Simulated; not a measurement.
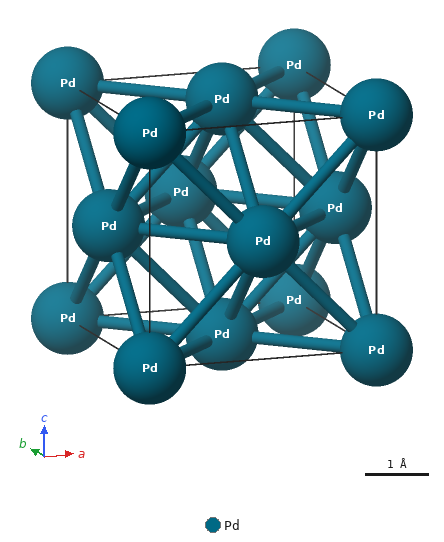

Figure 1. The structure as given in the input (ball-and-stick view of the cell 4 times as large as that of the calculation, set on its symmetry axes, seen slightly off an axis). Near neighbours in the crystal (not all of them lie inside the picture): Pd has 12 Pd at 2.72 Å.

**Geometry relaxation of Pd (part 1 of 2)**

- system: Pd (Fm-3m, 1 atom in the cell)
- method: DFT, r2SCAN, PAW with the program's default frozen-core files, scalar-relativistic, no spin polarisation

The structure was built on a prototype by a generator; it need not be a known phase. It belongs to a series of runs on one base structure; here: bulk cell relaxed.

Input
```yaml
crystal:
  lattice:
    - [0.0, 1.92244841, 1.92244841]
    - [1.92244841, 0.0, 1.92244841]
    - [1.92244841, 1.92244841, 0.0]
  atoms:
    - { symbol: Pd, position: [0.0, 0.0, 0.0] }
kpoints:
  mp_grid: { grid: [19, 19, 19] }
scf:
  occupations: { method: fermi_dirac, width: 0.1 }
hamiltonian:
  xc: r2scan
  pseudopotentials: { kind: paw }
output:
  forces: true
  stress: true
relax:
  f_tol: 0.005
  max_steps: 40
  cell: {}
```

Machine: 2 threads of Intel Xeon (Granite Rapids), 32 GiB of memory available, shared host.

Run as:
```bash
dft run input.yaml --threads 2 --pin off --max-ram 4096MiB --backend cpu --events-out ev --progress --plain --runs-dir out
```

What the program printed
```
Engine: dft, x86_64-unknown-linux-gnu
Pseudopotentials: kind: paw
Pseudopotential: Pd, paw, valence charge 18, recommended cutoff 500 eV (meta_gga), Pd.paw
Functional definition: r2SCAN
  parameter k0 = 0.174
  parameter k1 = 0.065
  parameter a1 = 4.9479
  exchange = r2scan_x(k0 = k0, k1 = k1, a1 = a1)
  correlation = r2scan_c
Crystal: 1 atoms, lattice volume = 14.210 Å³
Basis set: ecut = 500 eV, 339 PW (Γ), exchange–correlation on 80×80×80 points (64 copies of the dense FFT grid, shifted against one another)
Bands: 13, of which v1, the nominal top of the filled ones, is band 9 counted from 1 (8 counted from 0)
Symmetry: 48 space group operations
Space group: Fm-3m (ITA 225), of the structure as read, at distance tolerance 2.4e-5 Å
k-points: 220 of 6859
Non-local potential: Pd, projectors of the file, l = 0: 2, l = 1: 2, l = 2: 2, l = 3: 1
PAW form: soft (Blöchl's): semilocal exchange-correlation on the pseudo side does not see the compensation charge
PAW frozen core: Pd, regenerated for the run's functional (the file was generated under x = pbe(κ = 0.804, μ = 0.2195149727645171), c = pbe(β = 0.06672455060314922))
PAW one-centre angular grid: Pd, 590 points (default); XC on 160 Gauss nodes
Initial density: superposition of atomic densities (neutral atoms: chi_scale 0, normalization atom), corrected by the library's trained network
Initial wavefunctions: pseudopotential atomic-orbital guess
Functional: x = r2scan, c = r2scan; τ floored in thin density (d = 2e-4 eV/Å³)
SCF iter   1: F=—  HF=-6985.741437 eV  |F-HF|=—  |Δ(HF+E_count)|=         —  Δρ=2.11e-2  dr2=4.60e-2  dr2_τ=1.00e-2  ethr=1.77e-3  ⟨swp⟩=5.2  Hψ=16826  notcnv=0
preconditioner: auto → none  [metal: Δε(μ)=0.008 eV  Ē_g=15.486 eV  σ=0.100 eV  W_gap=0.02  n_scr=8 (ndim 8)  ℏωp=31.2 eV  f_vac=0.000  D(μ)=1.81/eV (n_scr^D=26)  sad-step TF]
SCF iter   2: F=—  HF=-6985.745111 eV  |F-HF|=—  |Δ(HF+E_count)|=   3.67e-3  Δρ=9.20e-3  dr2=4.59e-3  dr2_τ=1.09e-3  ethr=2.56e-4  ⟨swp⟩=1.7  Hψ=4881  notcnv=0
SCF iter   3: F=—  HF=-6985.746781 eV  |F-HF|=—  |Δ(HF+E_count)|=   1.67e-3  Δρ=4.48e-3  dr2=2.60e-3  dr2_τ=1.27e-4  ethr=2.55e-5  ⟨swp⟩=1.8  Hψ=4049  notcnv=0
SCF iter   4: F=—  HF=-6985.746372 eV  |F-HF|=—  |Δ(HF+E_count)|=   4.08e-4  Δρ=9.04e-4  dr2=1.13e-4  dr2_τ=3.49e-6  ethr=1.45e-5  ⟨swp⟩=2.2  Hψ=3778  notcnv=0
SCF iter   5: F=—  HF=-6985.746392 eV  |F-HF|=—  |Δ(HF+E_count)|=   1.93e-5  Δρ=3.63e-4  dr2=1.52e-5  dr2_τ=8.53e-7  ethr=6.29e-7  ⟨swp⟩=2.1  Hψ=4285  notcnv=0
SCF iter   6: F=—  HF=-6985.746397 eV  |F-HF|=—  |Δ(HF+E_count)|=   5.12e-6  Δρ=1.44e-4  dr2=2.51e-6  dr2_τ=9.02e-8  ethr=8.45e-8  ⟨swp⟩=1.4  Hψ=3342  notcnv=0
SCF iter   7: F=—  HF=-6985.746396 eV  |F-HF|=—  |Δ(HF+E_count)|=   4.77e-7  Δρ=3.67e-5  dr2=1.70e-7  dr2_τ=5.04e-9  ethr=1.39e-8  ⟨swp⟩=2.1  Hψ=4160  notcnv=0
SCF iter   8: F=-6985.746396 eV  HF=-6985.746396 eV  |F-HF|=6.87e-9  |Δ(HF+E_count)|=   2.84e-8  Δρ=9.30e-6  dr2=1.06e-8  dr2_τ=3.53e-10  ethr=5.56e-10  ⟨swp⟩=4.0  Hψ=8649  notcnv=0
SCF 1 converged in 8 iterations: F = -6985.746396 eV  dr2 = 1.06e-8
  greatest PAW one-centre occupation: 1.003 electrons in one spin orbital (limit 2), on the Pd atom at site 0 (counted from 0), in its partial waves of l = 0
relax step   1: F+E_penalty+E_count = -6985.74639620 eV  Δ(F+E_penalty+E_count) = +0.000e0 eV  max|allowed force component| = 0.000e0 eV/Å  Δτ_max = 0.0000 Å  P = +10.787 GPa  Ω = 14.210 Å³  (8 SCF iters, dr2 threshold 1.00e-7 eV, accepted)
Crystal: 1 atoms, lattice volume = 15.402 Å³
Basis set: ecut = 500 eV, 387 PW (Γ), exchange–correlation on 80×80×80 points (64 copies of the dense FFT grid, shifted against one another)
Initial density: handed on by an earlier stage of this run
Initial wavefunctions: those handed on with the density
iter 1 solved again at ethr=2.36e-4 eV; its pass at ethr=3.10e-3 eV (dr2=4.25e-2 eV) is discarded
SCF iter   1: F=—  HF=-6985.583216 eV  |F-HF|=—  |Δ(HF+E_count)|=         —  Δρ=1.64e-2  dr2=4.28e-2  dr2_τ=1.49e-1  ethr=2.36e-4  ⟨swp⟩=1.0  Hψ=21504  notcnv=0
preconditioner: auto → none  [metal: Δε(μ)=0.016 eV  Ē_g=14.554 eV  σ=0.100 eV  W_gap=0.04  n_scr=8 (ndim 8)  ℏωp=29.9 eV  f_vac=0.000  D(μ)=1.92/eV (n_scr^D=26)]
SCF iter   2: F=—  HF=-6985.773316 eV  |F-HF|=—  |Δ(HF+E_count)|=   1.90e-1  Δρ=1.87e-2  dr2=4.51e-2  dr2_τ=4.08e-3  ethr=2.36e-4  ⟨swp⟩=2.1  Hψ=5283  notcnv=0
SCF iter   3: F=—  HF=-6985.761281 eV  |F-HF|=—  |Δ(HF+E_count)|=   1.20e-2  Δρ=5.95e-3  dr2=3.71e-3  dr2_τ=2.81e-4  ethr=2.36e-4  ⟨swp⟩=1.7  Hψ=4876  notcnv=0
SCF iter   4: F=—  HF=-6985.761109 eV  |F-HF|=—  |Δ(HF+E_count)|=   1.72e-4  Δρ=3.77e-3  dr2=2.14e-3  dr2_τ=8.88e-5  ethr=2.06e-5  ⟨swp⟩=2.1  Hψ=4662  notcnv=0
SCF iter   5: F=—  HF=-6985.760735 eV  |F-HF|=—  |Δ(HF+E_count)|=   3.73e-4  Δρ=2.18e-3  dr2=7.13e-4  dr2_τ=1.87e-5  ethr=1.19e-5  ⟨swp⟩=1.0  Hψ=2876  notcnv=0
SCF iter   6: F=—  HF=-6985.760621 eV  |F-HF|=—  |Δ(HF+E_count)|=   1.15e-4  Δρ=1.20e-3  dr2=2.17e-4  dr2_τ=6.84e-6  ethr=3.96e-6  ⟨swp⟩=1.0  Hψ=2860  notcnv=0
SCF iter   7: F=—  HF=-6985.760585 eV  |F-HF|=—  |Δ(HF+E_count)|=   3.54e-5  Δρ=6.91e-4  dr2=7.07e-5  dr2_τ=2.62e-6  ethr=1.20e-6  ⟨swp⟩=1.0  Hψ=2860  notcnv=0
SCF iter   8: F=—  HF=-6985.760568 eV  |F-HF|=—  |Δ(HF+E_count)|=   1.72e-5  Δρ=2.21e-4  dr2=7.18e-6  dr2_τ=2.85e-7  ethr=3.93e-7  ⟨swp⟩=2.0  Hψ=3925  notcnv=0
SCF iter   9: F=—  HF=-6985.760566 eV  |F-HF|=—  |Δ(HF+E_count)|=   1.72e-6  Δρ=2.80e-5  dr2=1.14e-7  dr2_τ=4.51e-9  ethr=3.99e-8  ⟨swp⟩=2.4  Hψ=4010  notcnv=0
SCF iter  10: F=-6985.760566 eV  HF=-6985.760566 eV  |F-HF|=2.64e-11  |Δ(HF+E_count)|=   2.08e-8  Δρ=7.39e-7  dr2=4.56e-11  dr2_τ=2.72e-11  ethr=5.56e-10  ⟨swp⟩=4.0  Hψ=8646  notcnv=0
SCF 2 converged in 10 iterations: F = -6985.760566 eV  dr2 = 4.56e-11
relax step   2: F+E_penalty+E_count = -6985.76056635 eV  Δ(F+E_penalty+E_count) = -1.417e-2 eV  max|allowed force component| = 0.000e0 eV/Å  Δτ_max = 0.0000 Å  P = -5.042 GPa  Ω = 15.402 Å³  energy of the carried Pulay correction = -2.111e-3 eV  (10 SCF iters, dr2 threshold 1.00e-7 eV, accepted)
Crystal: 1 atoms, lattice volume = 15.001 Å³
iter 1 solved again at ethr=2.58e-5 eV; its pass at ethr=3.10e-3 eV (dr2=4.65e-3 eV) is discarded
SCF iter   1: F=—  HF=-6985.746277 eV  |F-HF|=—  |Δ(HF+E_count)|=         —  Δρ=5.31e-3  dr2=4.36e-3  dr2_τ=1.49e-2  ethr=2.58e-5  ⟨swp⟩=1.0  Hψ=19218  notcnv=0
preconditioner: auto → none  [metal: Δε(μ)=0.006 eV  Ē_g=14.832 eV  σ=0.100 eV  W_gap=0.02  n_scr=8 (ndim 8)  ℏωp=30.3 eV  f_vac=0.000  D(μ)=1.96/eV (n_scr^D=26)]
SCF iter   2: F=—  HF=-6985.769609 eV  |F-HF|=—  |Δ(HF+E_count)|=   2.33e-2  Δρ=5.55e-3  dr2=3.88e-3  dr2_τ=3.48e-4  ethr=2.42e-5  ⟨swp⟩=2.1  Hψ=4348  notcnv=0
SCF iter   3: F=—  HF=-6985.768547 eV  |F-HF|=—  |Δ(HF+E_count)|=   1.06e-3  Δρ=1.66e-3  dr2=2.82e-4  dr2_τ=2.09e-5  ethr=2.16e-5  ⟨swp⟩=2.1  Hψ=4080  notcnv=0
SCF iter   4: F=—  HF=-6985.768511 eV  |F-HF|=—  |Δ(HF+E_count)|=   3.59e-5  Δρ=7.40e-4  dr2=8.31e-5  dr2_τ=2.96e-6  ethr=1.57e-6  ⟨swp⟩=2.2  Hψ=4574  notcnv=0
SCF iter   5: F=—  HF=-6985.768498 eV  |F-HF|=—  |Δ(HF+E_count)|=   1.25e-5  Δρ=4.10e-4  dr2=2.51e-5  dr2_τ=6.40e-7  ethr=4.61e-7  ⟨swp⟩=1.0  Hψ=2876  notcnv=0
SCF iter   6: F=—  HF=-6985.768495 eV  |F-HF|=—  |Δ(HF+E_count)|=   3.54e-6  Δρ=2.32e-4  dr2=8.02e-6  dr2_τ=2.45e-7  ethr=1.40e-7  ⟨swp⟩=1.0  Hψ=2860  notcnv=0
SCF iter   7: F=—  HF=-6985.768494 eV  |F-HF|=—  |Δ(HF+E_count)|=   1.39e-6  Δρ=1.09e-4  dr2=1.73e-6  dr2_τ=5.96e-8  ethr=4.45e-8  ⟨swp⟩=1.1  Hψ=2969  notcnv=0
SCF iter   8: F=—  HF=-6985.768493 eV  |F-HF|=—  |Δ(HF+E_count)|=   3.65e-7  Δρ=2.86e-5  dr2=1.20e-7  dr2_τ=4.06e-9  ethr=9.64e-9  ⟨swp⟩=2.3  Hψ=4172  notcnv=0
SCF iter   9: F=-6985.768493 eV  HF=-6985.768493 eV  |F-HF|=1.37e-9  |Δ(HF+E_count)|=   2.61e-8  Δρ=3.76e-6  dr2=2.03e-9  dr2_τ=6.69e-11  ethr=5.56e-10  ⟨swp⟩=4.0  Hψ=8516  notcnv=0
SCF 3 converged in 9 iterations: F = -6985.768493 eV  dr2 = 2.03e-9
relax step   3: F+E_penalty+E_count = -6985.76849314 eV  Δ(F+E_penalty+E_count) = -7.927e-3 eV  max|allowed force component| = 0.000e0 eV/Å  Δτ_max = 0.0000 Å  P = -0.611 GPa  Ω = 15.001 Å³  energy of the carried Pulay correction = -1.421e-3 eV  (9 SCF iters, dr2 threshold 1.00e-7 eV, accepted)
Crystal: 1 atoms, lattice volume = 14.948 Å³
iter 1 solved again at ethr=4.25e-7 eV; its pass at ethr=3.10e-3 eV (dr2=7.66e-5 eV) is discarded
SCF iter   1: F=—  HF=-6985.768276 eV  |F-HF|=—  |Δ(HF+E_count)|=         —  Δρ=7.39e-4  dr2=8.37e-5  dr2_τ=2.79e-4  ethr=4.25e-7  ⟨swp⟩=2.1  Hψ=18283  notcnv=0
preconditioner: auto → none  [metal: Δε(μ)=0.007 eV  Ē_g=14.862 eV  σ=0.100 eV  W_gap=0.02  n_scr=8 (ndim 8)  ℏωp=30.4 eV  f_vac=0.000  D(μ)=1.93/eV (n_scr^D=26)]
SCF iter   2: F=—  HF=-6985.768705 eV  |F-HF|=—  |Δ(HF+E_count)|=   4.29e-4  Δρ=7.90e-4  dr2=7.83e-5  dr2_τ=7.00e-6  ethr=4.25e-7  ⟨swp⟩=2.1  Hψ=4401  notcnv=0
SCF iter   3: F=—  HF=-6985.768684 eV  |F-HF|=—  |Δ(HF+E_count)|=   2.13e-5  Δρ=2.43e-4  dr2=6.08e-6  dr2_τ=4.45e-7  ethr=4.25e-7  ⟨swp⟩=2.3  Hψ=3997  notcnv=0
SCF iter   4: F=—  HF=-6985.768683 eV  |F-HF|=—  |Δ(HF+E_count)|=   7.51e-7  Δρ=1.14e-4  dr2=1.94e-6  dr2_τ=7.16e-8  ethr=3.38e-8  ⟨swp⟩=2.2  Hψ=4560  notcnv=0
SCF iter   5: F=—  HF=-6985.768683 eV  |F-HF|=—  |Δ(HF+E_count)|=   3.16e-7  Δρ=6.25e-5  dr2=5.79e-7  dr2_τ=1.49e-8  ethr=1.08e-8  ⟨swp⟩=1.0  Hψ=2860  notcnv=0
SCF iter   6: F=—  HF=-6985.768683 eV  |F-HF|=—  |Δ(HF+E_count)|=   8.42e-8  Δρ=3.53e-5  dr2=1.83e-7  dr2_τ=5.66e-9  ethr=3.21e-9  ⟨swp⟩=1.0  Hψ=2860  notcnv=0
SCF iter   7: F=-6985.768682 eV  HF=-6985.768682 eV  |F-HF|=3.37e-8  |Δ(HF+E_count)|=   3.02e-8  Δρ=1.82e-5  dr2=4.84e-8  dr2_τ=1.66e-9  ethr=5.56e-10  ⟨swp⟩=3.8  Hψ=8017  notcnv=0
SCF 4 converged in 7 iterations: F = -6985.768682 eV  dr2 = 4.84e-8
relax step   4: F+E_penalty+E_count = -6985.76868244 eV  Δ(F+E_penalty+E_count) = -1.893e-4 eV  max|allowed force component| = 0.000e0 eV/Å  Δτ_max = 0.0000 Å  P = +0.044 GPa  Ω = 14.948 Å³  energy of the carried Pulay correction = -1.327e-3 eV  (7 SCF iters, dr2 threshold 1.00e-7 eV, accepted)
Basis set: ecut = 500 eV, 339 PW (Γ), exchange–correlation on 96×96×96 points (64 copies of the dense FFT grid, shifted against one another)
Initial wavefunctions: pseudopotential atomic-orbital guess (no wavefunctions were taken with the density)
iter 1 solved again at ethr=3.51e-8 eV; its pass at ethr=3.10e-3 eV (dr2=6.31e-6 eV) is discarded
```

Time and hardware: the run behind this took 8.2 s (wall time) on 2 threads of Intel Xeon 6975P-C (Granite Rapids). The machine was shared, so the time is rough. The program was a development build.
